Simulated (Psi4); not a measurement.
Interaction calculation of C2HGeS (charge −1) (part 1 of 3)

- system: C2HGeS, charge −1
- method: SAPT(DFT)/heavy-aug-cc-pVDZ, RHF (Psi4 1.11)

The geometry comes from this level: GFN2-xTB.

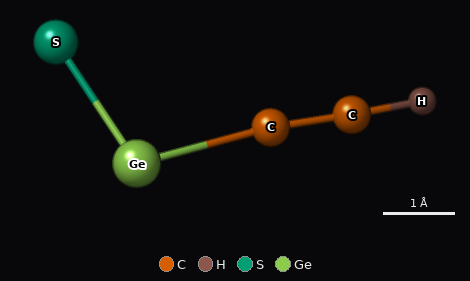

The structure (ball-and-stick view, seen at a tilt). Sticks mark near contacts. Bond lengths as drawn: C–C 1.21 Å, C–Ge 2.06 Å, C–H 1.06 Å and Ge–S 2.12 Å.

## Input (c2hges.py)
```python
import psi4

psi4.set_memory(1600000000)
psi4.set_num_threads(1)
psi4.set_output_file('psi4.out', False)

molecule = psi4.geometry("""
-1 1
C     -0.203150    -0.318080     0.173250
C      0.081840    -1.491850     0.218870
H      0.363260    -2.515620     0.245650
--
0 1
S      0.633620     2.696010    -0.841940
Ge    -0.875570     1.629540     0.204170
symmetry c1
no_reorient
no_com
""")

options = {'basis': 'heavy-aug-cc-pVDZ', 'reference': 'rhf', 'scf_type': 'df', 'freeze_core': 'true', 'sapt_dft_functional': 'pbe0', 'sapt_dft_grac_shift_a': 0.2, 'sapt_dft_grac_shift_b': 0.136, 'df_basis_scf': 'def2-universal-jkfit'}
psi4.set_options(options)

result, w = psi4.energy('sapt(dft)', return_wfn=True)
print('E =', round(result, 9))
for k, v in sorted(psi4.core.scalar_variables().items()):
    print(f'{k:45s} {v:18.10f}')
```

Run as:
```bash
python c2hges.py
```

## Log
```
Psi4 1.11 release

         ---------------------------------------------------------
                            SAPT(DFT) Procedure

         ---------------------------------------------------------

Warning! The default value of SAPT_DFT_EXCH_DISP_SCALE_SCHEME has changed from DISP to FIXED. Please be careful comparing results with earlier versions.

  ==> Algorithm <==

   SAPT DFT Functional             PBE0
   Monomer A GRAC Shift        0.200000
   Monomer B GRAC Shift        0.136000
   Delta HF                        True
   JK Algorithm                      DF

   Required computations:
     HF   (Dimer)
     HF   (Monomer A)
     HF   (Monomer B)
     DFT  (Monomer A)
     DFT  (Monomer B)

   => Loading Basis Set <=

    Name: HEAVY-AUG-CC-PVDZ
    Role: ORBITAL
    Keyword: BASIS

         ---------------------------------------------------------
                         SAPT(DFT): delta HF Dimer
         ---------------------------------------------------------
                                   SCF
                              RHF Reference
                        1 Threads,   1525 MiB Core
         ---------------------------------------------------------

  ==> Geometry <==

    Molecular point group: c1
    Full point group: C1

    Geometry (in Angstrom), charge = -1, multiplicity = 1:

       Center              X                  Y                   Z               Mass
    ------------   -----------------  -----------------  -----------------  -----------------
         C           -0.203150000000    -0.318080000000     0.173250000000    12.000000000000
         C            0.081840000000    -1.491850000000     0.218870000000    12.000000000000
         H            0.363260000000    -2.515620000000     0.245650000000     1.007825032230
         S            0.633620000000     2.696010000000    -0.841940000000    31.972071174400
         GE          -0.875570000000     1.629540000000     0.204170000000    73.921177761000

  Running in c1 symmetry.

  Rotational constants: A =      0.19897  B =      0.03547  C =      0.03011 [cm^-1]
  Rotational constants: A =   5964.99597  B =   1063.48787  C =    902.57047 [MHz]
  Nuclear repulsion =  260.775870138714936

  Charge       = -1
  Multiplicity = 1
  Electrons    = 62
  Nalpha       = 31
  Nbeta        = 31

  ==> Algorithm <==

  SCF Algorithm Type is DF.
  DIIS enabled.
  MOM disabled.
  Fractional occupation disabled.
  Guess Type is SAD.
  Energy threshold   = 1.00e-08
  Density threshold  = 1.00e-08
  Integral threshold = 1.00e-12

  ==> Primary Basis <==

  Basis Set: HEAVY-AUG-CC-PVDZ
    Blend: HEAVY-AUG-CC-PVDZ
    Number of shells: 46
    Number of basis functions: 114
    Number of Cartesian functions: 123
    Spherical Harmonics?: true
    Max angular momentum: 2

   => Loading Basis Set <=

    Name: DEF2-UNIVERSAL-JKFIT
    Role: JKFIT
    Keyword: DF_BASIS_SCF

  ==> Integral Setup <==

  DFHelper Memory: AOs need 0.060 GiB; user supplied 1.118 GiB.
  SCF_SUBTYPE=INCORE selected. In-core MEM_DF algorithm will be used.
  Using in-core AOs.

  ==> MemDFJK: Density-Fitted J/K Matrices <==

    J tasked:                   Yes
    K tasked:                   Yes
    wK tasked:                   No
    Memory [MiB]:              1144
    Algorithm:                 Core
    Schwarz Cutoff:           1E-12
    Mask sparsity (%):       0.3078
    Fitting Condition:        1E-10

   => Auxiliary Basis Set <=

  Basis Set: DEF2-UNIVERSAL-JKFIT
    Blend: DEF2-UNIVERSAL-JKFIT
    Number of shells: 154
    Number of basis functions: 562
    Number of Cartesian functions: 724
    Spherical Harmonics?: true
    Max angular momentum: 5

  Minimum eigenvalue in the overlap matrix is 8.4645793902E-05.
  Reciprocal condition number of the overlap matrix is 1.2984296448E-05.
    Using symmetric orthogonalization.

  ==> Pre-Iterations <==

  SCF Guess: Superposition of Atomic Densities via on-the-fly atomic UHF (no occupation information).

   -------------------------
    Irrep   Nso     Nmo
   -------------------------
     A        114     114
   -------------------------
    Total     114     114
   -------------------------

  ==> Iterations <==

                           Total Energy        Delta E     RMS |[F,P]|

   @DF-RHF iter SAD: -2543.71759791066461   -2.54372e+03   0.00000e+00
   @DF-RHF iter   1: -2548.44342612135051   -4.72583e+00   1.03818e-02 ADIIS/DIIS
   @DF-RHF iter   2: -2549.01363136100053   -5.70205e-01   5.10885e-03 ADIIS/DIIS
   @DF-RHF iter   3: -2549.18650497935914   -1.72874e-01   1.02023e-03 ADIIS/DIIS
   @DF-RHF iter   4: -2549.19586891994595   -9.36394e-03   3.95198e-04 ADIIS/DIIS
   @DF-RHF iter   5: -2549.19765031537372   -1.78140e-03   1.25133e-04 ADIIS/DIIS
   @DF-RHF iter   6: -2549.19796257855023   -3.12263e-04   4.70913e-05 DIIS
   @DF-RHF iter   7: -2549.19806840138699   -1.05823e-04   2.24996e-05 DIIS
   @DF-RHF iter   8: -2549.19809221358037   -2.38122e-05   8.30067e-06 DIIS
   @DF-RHF iter   9: -2549.19809559629857   -3.38272e-06   2.62952e-06 DIIS
   @DF-RHF iter  10: -2549.19809590815339   -3.11855e-07   1.10195e-06 DIIS
   @DF-RHF iter  11: -2549.19809595662082   -4.84674e-08   5.38820e-07 DIIS
   @DF-RHF iter  12: -2549.19809597015137   -1.35306e-08   1.89608e-07 DIIS
   @DF-RHF iter  13: -2549.19809597182848   -1.67711e-09   5.79800e-08 DIIS
   @DF-RHF iter  14: -2549.19809597198127   -1.52795e-10   1.39414e-08 DIIS
   @DF-RHF iter  15: -2549.19809597198309   -1.81899e-12   5.24798e-09 DIIS
  Energy and wave function converged.

  ==> Post-Iterations <==

    Orbital Energies [Eh]
    ---------------------

    Doubly Occupied:

       1A   -405.123468     2A    -91.720081     3A    -52.023330
       4A    -46.112258     5A    -46.111276     6A    -46.110465
       7A    -11.078436     8A    -11.071502     9A     -8.721841
      10A     -7.040143    11A     -6.403415    12A     -6.401966
      13A     -6.400792    14A     -5.015279    15A     -5.012107
      16A     -5.008626    17A     -1.483255    18A     -1.481334
      19A     -1.476860    20A     -1.476468    21A     -1.472822
      22A     -0.862842    23A     -0.704168    24A     -0.583386
      25A     -0.467467    26A     -0.285982    27A     -0.251554
      28A     -0.247218    29A     -0.170227    30A     -0.158967
      31A     -0.124565

    Virtual:

      32A      0.144260    33A      0.160000    34A      0.163062
      35A      0.173733    36A      0.196040    37A      0.196620
      38A      0.220669    39A      0.243702    40A      0.250927
      41A      0.281688    42A      0.290919    43A      0.298795
      44A      0.304660    45A      0.314684    46A      0.327371
      47A      0.352130    48A      0.360819    49A      0.370331
      50A      0.376953    51A      0.389471    52A      0.418937
      53A      0.425203    54A      0.473820    55A      0.474394
      56A      0.508368    57A      0.518323    58A      0.542398
      59A      0.585194    60A      0.595268    61A      0.608353
      62A      0.629327    63A      0.644684    64A      0.657995
      65A      0.681592    66A      0.700311    67A      0.712505
      68A      0.726695    69A      0.739430    70A      0.739617
      71A      0.771444    72A      0.802562    73A      0.810712
      74A      0.877780    75A      0.903894    76A      0.914401
      77A      0.969094    78A      0.985090    79A      1.003101
      80A      1.013210    81A      1.037576    82A      1.054673
      83A      1.118136    84A      1.121449    85A      1.161674
      86A      1.199197    87A      1.208985    88A      1.219708
      89A      1.327520    90A      1.333859    91A      1.405337
      92A      1.418568    93A      1.445341    94A      1.455327
      95A      1.486930    96A      1.522036    97A      1.529521
      98A      1.560684    99A      1.714393   100A      1.745928
     101A      1.762803   102A      1.802344   103A      1.841471
     104A      1.878630   105A      2.090605   106A      2.105058
     107A      2.151453   108A      2.208250   109A      2.487012
     110A      2.710348   111A      2.722455   112A      2.741862
     113A      2.951212   114A      4.094139

    Final Occupation by Irrep:
              A
    DOCC [    31 ]
    NA   [    31 ]
    NB   [    31 ]

  @DF-RHF Final Energy: -2549.19809597198309

   => Energetics <=

    Nuclear Repulsion Energy =            260.7758701387149358
    One-Electron Energy =               -4078.7437408025048171
    Two-Electron Energy =                1268.7697746918070152
    Total Energy =                      -2549.1980959719826387

Computation Completed

Properties will be evaluated at   0.000000,   0.000000,   0.000000 [a0]

Properties computed using the SCF density matrix

 Multipole Moments:

 ------------------------------------------------------------------------------------
     Multipole            Electronic (a.u.)      Nuclear  (a.u.)        Total (a.u.)
 ------------------------------------------------------------------------------------

 L = 1.  Multiply by 2.5417464519 to convert [e a0] to [Debye]
 Dipole X            :         34.2809346          -34.4779020           -0.1969674
 Dipole Y            :       -158.3651660          154.7803616           -3.5848044
 Dipole Z            :          8.9551384           -8.1999563            0.7551821
 Magnitude           :                                                    3.6687762

 ------------------------------------------------------------------------------------

	total time  =          5 seconds =       0.08 minutes

   => Loading Basis Set <=

    Name: HEAVY-AUG-CC-PVDZ
    Role: ORBITAL
    Keyword: BASIS

         ---------------------------------------------------------
                       SAPT(DFT): delta HF Monomer A
         ---------------------------------------------------------
                                   SCF
                              RHF Reference
                        1 Threads,   1525 MiB Core
         ---------------------------------------------------------

  ==> Geometry <==

    Molecular point group: c1
    Full point group: C1

    Geometry (in Angstrom), charge = -1, multiplicity = 1:

       Center              X                  Y                   Z               Mass
    ------------   -----------------  -----------------  -----------------  -----------------
         C           -0.203150000000    -0.318080000000     0.173250000000    12.000000000000
         C            0.081840000000    -1.491850000000     0.218870000000    12.000000000000
         H            0.363260000000    -2.515620000000     0.245650000000     1.007825032230
      Gh(S)           0.633620000000     2.696010000000    -0.841940000000    31.972071174400
      Gh(GE)         -0.875570000000     1.629540000000     0.204170000000    73.921177761000

  Running in c1 symmetry.

  Rotational constants: A =      0.19897  B =      0.03547  C =      0.03011 [cm^-1]
  Rotational constants: A =   5964.99597  B =   1063.48787  C =    902.57047 [MHz]
  Nuclear repulsion =   20.148470412202730

  Charge       = -1
  Multiplicity = 1
  Electrons    = 14
  Nalpha       = 7
  Nbeta        = 7

   => Loading Basis Set <=

    Name: DEF2-UNIVERSAL-JKFIT
    Role: JKFIT
    Keyword: DF_BASIS_SCF

  Using user-supplied JK object.

Re-using passed JK object instead of rebuilding
  ==> Integral Setup <==

  Minimum eigenvalue in the overlap matrix is 8.4645793902E-05.
  Reciprocal condition number of the overlap matrix is 1.2984296448E-05.
    Using symmetric orthogonalization.

  ==> Iterations <==

                           Total Energy        Delta E     RMS |[F,P]|

   @DF-RHF iter SAD:   -75.20013139073602   -7.52001e+01   0.00000e+00
   @DF-RHF iter   1:   -76.09024560525508   -8.90114e-01   3.66054e-03 ADIIS/DIIS
   @DF-RHF iter   2:   -76.18256843160317   -9.23228e-02   2.01563e-03 ADIIS/DIIS
   @DF-RHF iter   3:   -76.21466938661740   -3.21010e-02   2.27761e-04 ADIIS/DIIS
   @DF-RHF iter   4:   -76.21506967832097   -4.00292e-04   1.05112e-04 ADIIS/DIIS
   @DF-RHF iter   5:   -76.21516164344689   -9.19651e-05   1.43901e-05 DIIS
   @DF-RHF iter   6:   -76.21516626946513   -4.62602e-06   3.26511e-06 DIIS
   @DF-RHF iter   7:   -76.21516655862533   -2.89160e-07   6.05347e-07 DIIS
   @DF-RHF iter   8:   -76.21516656798863   -9.36330e-09   1.17945e-07 DIIS
   @DF-RHF iter   9:   -76.21516656849715   -5.08521e-10   2.24250e-08 DIIS
   @DF-RHF iter  10:   -76.21516656851236   -1.52056e-11   4.59106e-09 DIIS
  Energy and wave function converged.

  ==> Post-Iterations <==

    Final Occupation by Irrep:
              A
    DOCC [     7 ]
    NA   [     7 ]
    NB   [     7 ]

  @DF-RHF Final Energy:   -76.21516656851236

   => Energetics <=

    Nuclear Repulsion Energy =             20.1484704122027303
    One-Electron Energy =                -145.5732109418673872
    Two-Electron Energy =                  49.2095739611523015
    Total Energy =                        -76.2151665685123589

Computation Completed

Properties will be evaluated at   0.000000,   0.000000,   0.000000 [a0]

Properties computed using the SCF density matrix

 Multipole Moments:

 ------------------------------------------------------------------------------------
     Multipole            Electronic (a.u.)      Nuclear  (a.u.)        Total (a.u.)
 ------------------------------------------------------------------------------------

 L = 1.  Multiply by 2.5417464519 to convert [e a0] to [Debye]
 Dipole X            :          1.0933046           -0.6889941            0.4043105
 Dipole Y            :         25.8842320          -25.2754649            0.6087671
 Dipole Z            :         -5.2467568            4.9102077           -0.3365492
 Magnitude           :                                                    0.8045680

 ------------------------------------------------------------------------------------

	total time  =          0 seconds =       0.00 minutes

   => Loading Basis Set <=

    Name: HEAVY-AUG-CC-PVDZ
    Role: ORBITAL
    Keyword: BASIS
```

Run time: the Psi4 run behind this (5 atoms in its input) needed 69 s of wall time on one thread of AMD EPYC 7R43 (Zen 3). The host was shared with other jobs, which can slow a run.
